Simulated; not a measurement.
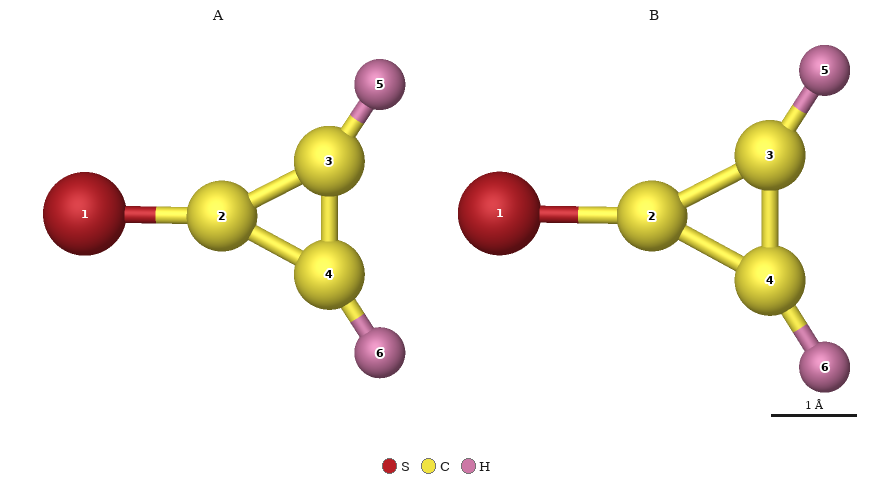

Two geometries of C3H2S, drawn at one scale. One is the start of a relaxation, the other its converged end. Style: ball-and-stick. Shown face on.

These are results of RKS PBE-D4/def2-SVP, not measurements. Set-up: force threshold 0.03 eV/Å; at most 250 steps.

### Which one is relaxed?

Structure A is the relaxed one. S1 moves most after the best rigid fit: 0.25 Å. By element the largest moves are S 0.25 Å, H 0.20 Å, C 0.09 Å. Near-neighbour distances that change, for instance: S1–C2 1.806 → 1.625 Å, C2–C3 1.585 → 1.441 Å, C3–C4 1.486 → 1.346 Å, C3–H5 1.210 → 1.099 Å. After 4 geometry steps the energy has fallen by 172.8 kJ/mol. The largest force component goes from 3.7 to 0.0027 eV/Å. Cost: 7 s on 2 threads of Intel Xeon Platinum 8259CL @ 2.50GHz, on a shared host.
